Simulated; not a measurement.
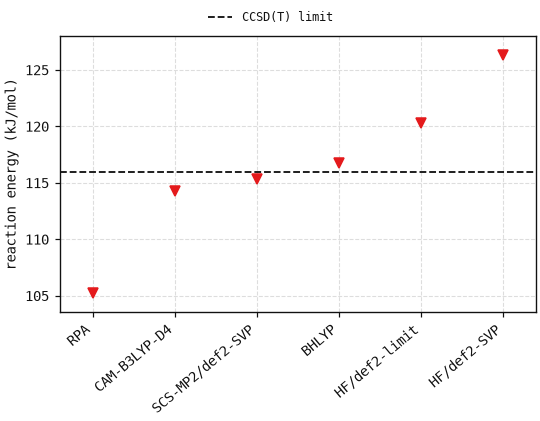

Electronic reaction energy of CH₈Si₂Te (C[SiH2][Te][SiH3]) + CH₃Cl (CCl) → CH₅ClSiTe ([SiH3][Te]CCl) + CH₆Si (C[SiH3]) (SMILES in brackets) at several levels (functionals in def2-TZVPP unless a basis is named), isolated molecules at PBE0-D4 triple-zeta geometries, minima by their frequencies, no zero-point or thermal terms. The line is frozen-core CCSD(T) at the basis limit (MP2 extrapolated from triple and quadruple zeta, plus CCSD(T) less MP2 in a smaller set). RPA holds a correlation term that converges slowly with the basis, so part of the distance to the limit is basis error. No dispersion term is added to BHLYP. The distance of SCS-MP2/def2-SVP and HF/def2-SVP to the limit includes basis error. Core potentials past Kr.

**What range do the values span, the line included?**

From 105.2 kJ/mol (RPA) to 126.3 kJ/mol (HF/def2-SVP).

**Give the values.**

```tsv
level	kJ/mol	less CCSD(T) limit
RPA	105.2	−10.7
CAM-B3LYP-D4	114.3	−1.7
SCS-MP2/def2-SVP	115.4	−0.6
BHLYP	116.7	0.8
HF/def2-limit	120.3	4.3
HF/def2-SVP	126.3	10.3
CCSD(T) limit	115.9	0.0
```

Caveats: outer-core shells are correlated without core-valence functions, which makes the correlated values less sure; spin-orbit coupling is left out, and with Te it can shift these values; one conformer of each flexible molecule.
